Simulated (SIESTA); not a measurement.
## Ta₃Au₂AsO₁₃: 7 runs along one coordinate

System: Ta₃Au₂AsO₁₃ (P-6, 19 atoms in the cell).
Method: Kohn-Sham DFT of a periodic cell, PBE, PseudoDojo 0.4 standard, converted to PSML, no spin polarisation (SIESTA 5.4.2).

The 7 runs differ only in the geometry, by an even scaling of the cell at fixed fractional positions. The structure was built on a prototype by a generator; it need not be a known phase.

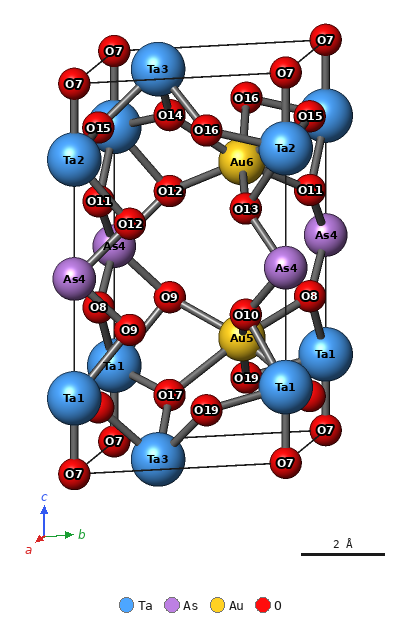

Figure 1. The structure of run 4 (ball-and-stick view of the cell of the calculation, seen slightly off an axis; atoms are numbered from 1 in the order of the input).

**Input of run 4**
```
SystemName                      Ta3AsAu2O13
SystemLabel                     Ta3AsAu2O13
NumberOfSpecies                 4
NumberOfAtoms                   19
%block ChemicalSpeciesLabel
  1  73 Ta
  2  33 As
  3  79 Au
  4   8 O
%endblock ChemicalSpeciesLabel

LatticeConstant                 1.0 Ang
%block LatticeVectors
     5.4520400000     0.0000000000     0.0000000000
    -2.7260200000     4.7216100000     0.0000000000
     0.0000000000     0.0000000000     9.5790200000
%endblock LatticeVectors
AtomicCoordinatesFormat         Fractional
%block AtomicCoordinatesAndAtomicSpecies
     0.0000000000     0.0000000000     0.1940800000  1  Ta
     0.0000000000     0.0000000000     0.8059200000  1  Ta
     0.6666700000     0.3333300000     0.0000000000  1  Ta
     0.0000000000     0.0000000000     0.5000000000  2  As
     0.3333300000     0.6666700000     0.2742800000  3  Au
     0.3333300000     0.6666700000     0.7257200000  3  Au
     0.0000000000     0.0000000000     0.0000000000  4  O
     0.2394700000     0.9712900000     0.3640200000  4  O
     0.0287100000     0.2681800000     0.3640200000  4  O
     0.7318200000     0.7605300000     0.3640200000  4  O
     0.2394700000     0.9712900000     0.6359800000  4  O
     0.0287100000     0.2681800000     0.6359800000  4  O
     0.7318200000     0.7605300000     0.6359800000  4  O
     0.3845200000     0.3342500000     0.8584400000  4  O
     0.6657500000     0.0502600000     0.8584400000  4  O
     0.9497400000     0.6154800000     0.8584400000  4  O
     0.3845200000     0.3342500000     0.1415600000  4  O
     0.6657500000     0.0502600000     0.1415600000  4  O
     0.9497400000     0.6154800000     0.1415600000  4  O
%endblock AtomicCoordinatesAndAtomicSpecies

%block kgrid.MonkhorstPack
    6   0   0  0.0
    0   6   0  0.0
    0   0   3  0.0
%endblock kgrid.MonkhorstPack
XC.Functional                   GGA
XC.Authors                      PBE
PAO.BasisSize                   DZP
PAO.EnergyShift                 0.003 Ry
Mesh.Cutoff                     800 Ry
OccupationFunction              FD
ElectronicTemperature           0.05 eV
MaxSCFIterations                120
SCF.MustConverge                false
SCF.Mixer.Method                Pulay
SCF.Mixer.Weight                0.25
SCF.Mixer.History               8
SCF.DM.Tolerance                5.0e-05
SCF.H.Tolerance                 1.0e-03 eV
WriteForces                     true
Charge.Mulliken                 end
Charge.Hirshfeld                end
Charge.Voronoi                  end
SaveRho                         true
SaveElectrostaticPotential      true
%block PAO.Basis
  Ta 5
  n=5 0 2
    3.138 0.000
  n=6 0 2
    7.733 0.000
  n=5 1 2
    3.782 0.000
  n=6 1 1
    7.733
  n=5 2 2
    7.181 0.000
  As 4
  n=4 0 2
    5.512 0.000
  n=4 1 2
    7.356 0.000
  n=3 2 2
    2.890 0.000
  n=4 2 1
    7.356
  Au 5
  n=5 0 2
    2.662 0.000
  n=6 0 2
    7.025 0.000
  n=5 1 2
    3.170 0.000
  n=6 1 1
    7.025
  n=5 2 2
    5.458 0.000
%endblock PAO.Basis
Diag.ParallelOverK              true
```

Command:
```bash
mpirun -n 4 siesta Ta3AsAu2O13.fdf > Ta3AsAu2O13.out 2>&1
```

Run 5 has the same physical settings and fractional positions; its lattice vectors (Å) are:
```
   5.488147    0.000000   -0.000000
  -2.744074    4.752880    0.000000
  -0.000000    0.000000    9.642459
```

**Results, with one run withheld**

```tsv
run	volume per atom (Å³)	free energy per atom, from the lowest run given (meV)	pressure (GPa)
1	12.200	55.60	18.36
2	12.459	30.12	13.19
3	12.719	12.63	8.51
4	12.978	2.23	4.37
5	13.238	?	?
6	13.497	0.00	−2.73
7	13.757	6.88	−5.69
```

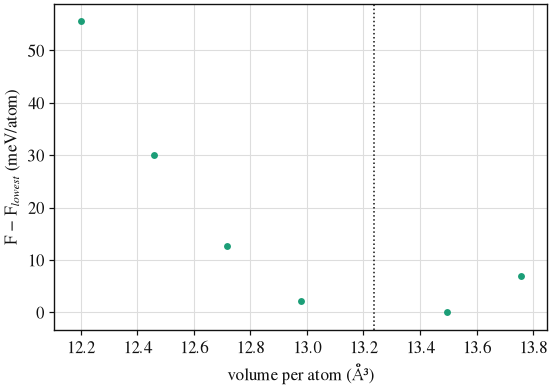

Figure 2. Free energy per atom of the runs given; the dotted line marks run 5.

Estimate the energy of run 5 from the others.

A cubic polynomial in V^(−2/3) (the Birch–Murnaghan form), fitted to the 6 runs given, misses them by at most 0.03 meV per atom. With x = V^(−2/3) − 0.18166 Å⁻², it reads F = 4.1346 + 3543.4 x + 5.2944e+05 x² + 9.4879e+05 x³ (meV per atom). At run 5 it gives −1.74 meV per atom, and the run itself gives −1.77. The slope of the fit gives a pressure −dF/dV of 0.62 GPa there, and the run prints 0.64 GPa. The fit has its minimum at 13.284 Å³ per atom, where V d²F/dV² gives 177 GPa. Cell shape and fractional positions are held, so this is the stiffness under even scaling; the relaxed bulk modulus wasn't computed.

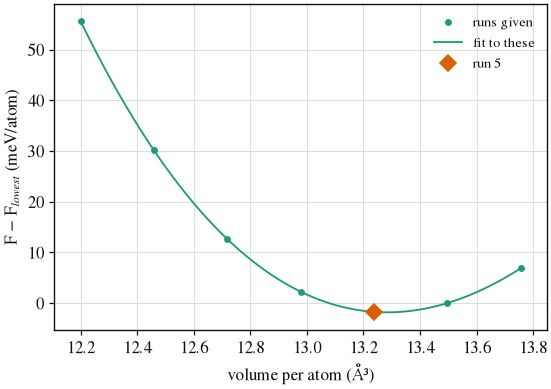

Figure 3. The fit and the withheld run.

**Some lines of the output (run 5)**
```
[...]
outcell: Cell volume (Ang**3)        :    251.5188
stepf: Fermi-Dirac step function
siesta: Etot    =    -21981.217144
siesta: FreeEng =    -21981.361967
        iscf     Eharris(eV)        E_KS(eV)     FreeEng(eV)     dDmax    Ef(eV) dHmax(eV)
siesta: E_KS(eV) =           -22105.7672
siesta: E_KS - E_eggbox =    -22105.7672
siesta: Etot    =    -22105.767165
siesta: FreeEng =    -22105.908891
siesta:         Fermi =      -5.533517
siesta: Cell volume =        251.518768 Ang**3
    Orbital volume contribution        =          10.030304 eV
```

Notes: Points of doubt noted for this run: mulliken charges of long orbitals. Spin–orbit coupling is left out, which matters for Au and Ta. With a small basis of atomic orbitals these values can differ much from converged plane-wave results.

Run times: 7 timed runs behind this (PBE single point; inputs of 19 atoms) took 2.6 to 3.1 min of wall time each (median 2.8 min), on 4 MPI ranks of Arm Neoverse N1. The hosts were shared, so the times are rough.
